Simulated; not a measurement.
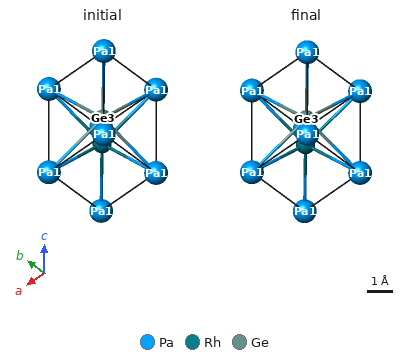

The structure of solid PaGeRh (built on the BaPtSb type) (coarse preliminary run) before (left) and after (right) a relaxation, at one scale.

The picture is a ball-and-stick view of the cell of the calculation, seen from a free direction.

Case: volume 19.968 Å^3/atom.

The calculation used DFT LDA, scalar-relativistic, plane waves, PAW. (plane-wave cutoff 420 eV; k-point mesh 6 × 6 × 4; occupations gaussian; smearing width 0.05 eV; collinear spin; cell relaxed at fixed volume; force threshold 0.04 eV/Å; at most 40 steps)

### Describe what moved and what it gained.

No atom moves by more than 0.005 Å relative to the cell. The drawn cell changes at constant volume: a = b 4.328 → 4.368 Å (+0.9 %), c 3.693 → 3.625 Å (−1.8 %). Near-neighbour distances that change, for instance: Ge–Rh 2.499 → 2.522 Å. The space group stays P-6m2 (No. 187). Over 1 accepted move (2 points after the start) the energy falls by 3.8 meV per atom. All forces vanish by symmetry, so only the cell relaxes. The pressure goes from −10.99 to −12.00 GPa. The SCF was repeated once at an unchanged geometry on a basis and grid sized afresh for the cell, which shifted the energy by less than 0.05 meV per atom at most. The program noted that the starting moments weren't kept. The run took of the order of 60 core-seconds on a shared host.

Limits of the set-up: the k-point mesh is coarse for a cell with partly filled bands.
